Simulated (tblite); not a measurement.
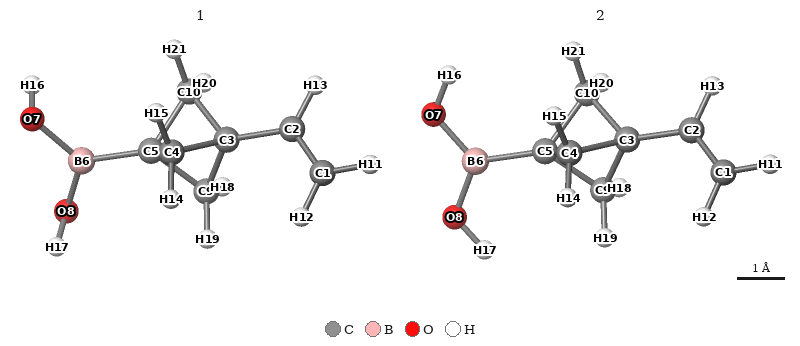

Two geometries of C7H11BO2, drawn at one scale. One is the start of a relaxation, the other its converged end. A ball-and-stick model, seen from a free direction.

Method: GFN2-xTB geometry optimisation, gas phase (tblite 0.8.0). 

Which of the two is the end point?

Answer. Structure 2 is the relaxed one. The largest move after the best rigid fit is that of H17, 0.62 Å. By element the largest moves are H 0.62 Å, O 0.54 Å, B 0.14 Å, C 0.14 Å. Among the contacts that change: B6–O7 1.466 → 1.352 Å, B6–O8 1.465 → 1.352 Å, O7–H16 1.001 → 0.956 Å, O8–H17 0.992 → 0.956 Å. Among the angles between lasting bonds that change: B6–O8–H17 104.1° → 115.7°, C3–C4–C5 68.3° → 75.1°, C3–C10–C5 69.0° → 75.3°. Groups turn about B6–O8 by about 90°, B6–O7 by about 90°, C5–B6 by about 25°. Over 38 geometry steps the energy falls by 164.3 kJ/mol. The run took 0.27 s on 1 thread of Arm Neoverse V2 (shared host).
